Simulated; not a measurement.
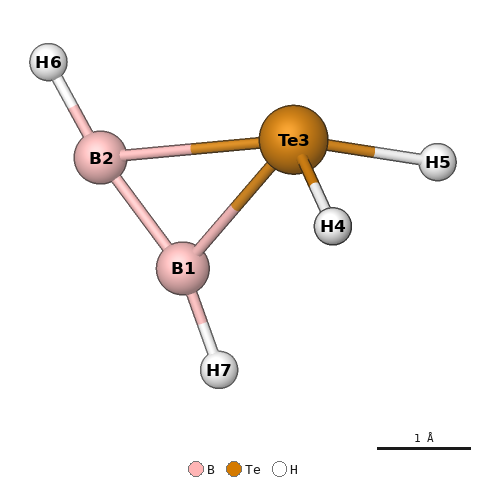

The view is orthographic, and the bar gives the scale. Computed geometry: PBE0-D4/def2-TZVP optimisation. No frequency run is at hand to confirm it as a minimum.

Write Cartesian coordinates in Å in the frame of the picture: x to the right, y up, z towards the viewer, origin at the mean of the atomic positions.

```xyz
7
B2H4Te
B   -0.52  -0.76  -0.59
B   -1.41   0.44  -0.68
Te   0.68   0.63   0.63
H    1.11  -0.31   1.97
H    2.25   0.39   0.05
H   -1.98   1.48  -0.64
H   -0.13  -1.87  -0.75
```

Run time: the PBE0-D4/def2-TZVP run behind this (7 atoms in its input) took 15 s (wall time) on 2 threads of Arm Neoverse V1. The host was shared, so the time is rough. The program was a development build.
